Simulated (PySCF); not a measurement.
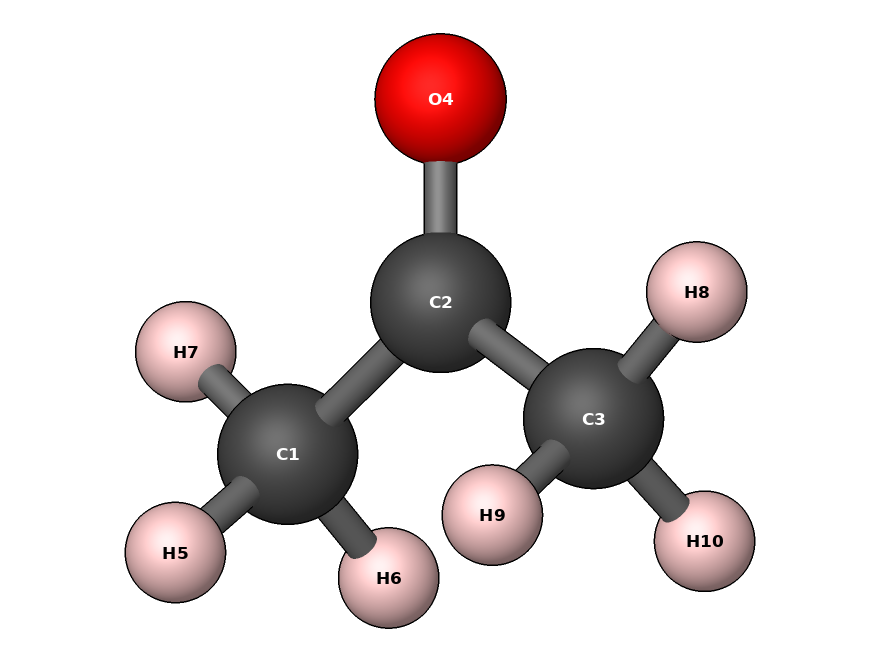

Computed geometry: PBE0-D3(BJ)/def2-SVP optimisation. No frequency run is at hand to confirm it as a minimum. Method: GIAO PBE0/cc-pVTZ NMR shielding, non-relativistic, gas phase (PySCF 2.14.0). Principal shieldings σ11 ≤ σ22 ≤ σ33, span Ω = σ33 − σ11, skew κ = 3(σiso − σ22)/Ω.

Which C atom has the most anisotropic shielding?

Answer. C2, with a span of 209 ppm.

Give the shielding tensors of the C atoms.

| atom | σ11 | σ22 | σ33 | σiso | Ω | κ |
| --- | --- | --- | --- | --- | --- | --- |
| C1, C3 | 137.7 | 139.2 | 193.8 | 156.9 | 56.1 | 0.95 |
| C2 | −103.2 | −56.5 | 105.4 | −18.1 | 208.6 | 0.55 |

Shieldings and span in ppm.

Run time: the PBE0/cc-pVTZ NMR shielding run behind this (10 atoms in its input) needed 23 s of wall time on one thread of Arm Neoverse N1, with a peak memory of 0.92 GiB. The host was shared with other jobs, which can slow a run.
